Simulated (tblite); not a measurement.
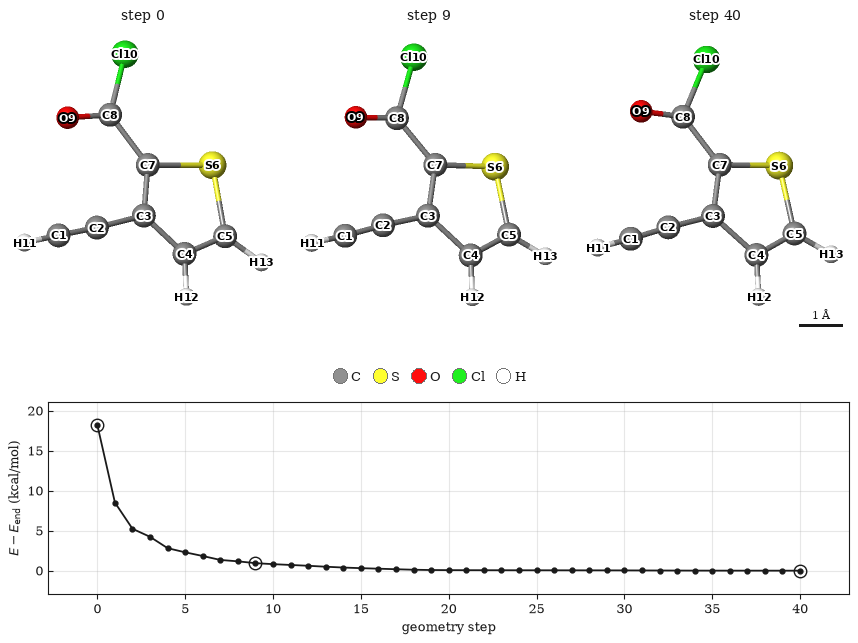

Frames of a relaxation of C₇H₃ClOS, marked on the history of the run. Style: ball-and-stick. Shown from a free direction.

Theory: GFN2-xTB geometry optimisation, gas phase in tblite. 

### What happens along the run?

Over 40 geometry steps the energy falls by 18.2 kcal/mol. The largest move after the best rigid fit is that of Cl10, 0.28 Å. Largest moves by element: Cl 0.28 Å, H 0.21 Å, O 0.18 Å, S 0.16 Å, C 0.09 Å. Near-neighbour distances that change, for instance: S6–Cl10 3.347 → 3.036 Å, S6–C7 1.886 → 1.731 Å, C5–S6 1.800 → 1.711 Å, C8–O9 1.258 → 1.190 Å. Among the angles between lasting bonds that change: C7–C8–O9 118.4° → 128.7°, C7–C8–Cl10 119.9° → 111.6°, C5–S6–C7 86.9° → 90.9°. The run took 0.28 s on 1 thread of Arm Neoverse V2, on a shared host. From step 0 to 9: H13 moves most (0.16 Å), energy −17.3 kcal/mol. From step 9 to 40: Cl10 moves most (0.19 Å), energy −0.94 kcal/mol.

```
step  E − E(0), kcal/mol
   0                0.00
   1               -9.69
   2              -12.97
   3              -13.98
   4              -15.39
   5              -15.91
   6              -16.37
   7              -16.87
   8              -17.04
   9              -17.27
  10              -17.39
  12              -17.59
  13              -17.71
  15              -17.89
  16              -17.96
  18              -18.09
  19              -18.13
  21              -18.15
  23              -18.15
  24              -18.16
  26              -18.16
  27              -18.16
  29              -18.17
  31              -18.18
  32              -18.19
  34              -18.20
  35              -18.20
  37              -18.21
  38              -18.21
  40              -18.21
```
